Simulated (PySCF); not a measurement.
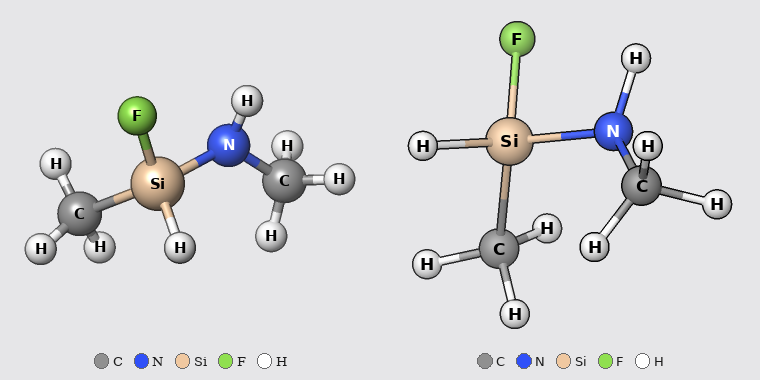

The same structure drawn twice, from different directions.

Geometry: a frame of a GFN2-xTB molecular-dynamics simulation, not a minimum.

Give the formula.

C2H8FNSi, 13 atoms: 2 carbon, 8 hydrogen, 1 fluorine, 1 nitrogen and 1 silicon.

Name some functional groups or characteristic bonds that it holds.

Among them: Si–H bond, Si–N bond.

Time and hardware: the PBE0/pcSseg-1 NMR shielding run behind this (13 atoms in its input) took 28 s of wall time on one thread (processor not recorded).
